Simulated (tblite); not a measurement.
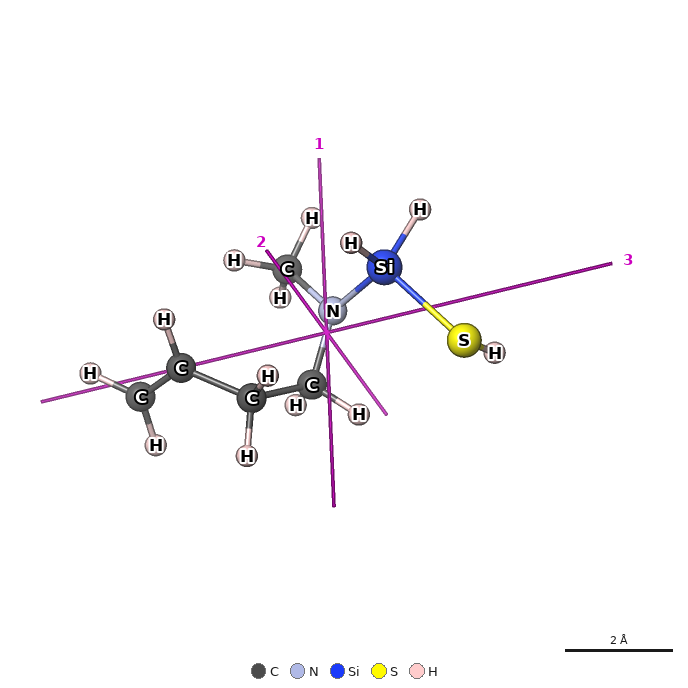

The three principal axes of inertia are drawn and numbered. Atoms fade into the background with distance from the viewer. Computed geometry: GFN2-xTB optimisation. A GFN2-xTB frequency run at this geometry shows a minimum. Masses are those of the most abundant isotopes; constants are for the rigid equilibrium geometry.

Q: Which line is the a axis (least moment of inertia), which b and which c?

A: a is line 3, b is line 1, c is line 2; the moments are 188, 698, 796 u Å².

Q: What kind of rotor is it, and what are its rotational constants in GHz?

A: An asymmetric top (C1): A = 2.70, B = 0.724, C = 0.635 GHz. Ray's parameter κ is −0.91, close to the prolate limit.

Timing: the GFN2-xTB harmonic vibrations run behind this (21 atoms in its input) took 2.9 s on one thread of Intel Xeon at 2.5 GHz, with a peak memory of 0.18 GiB. The host was shared, so the time is rough.
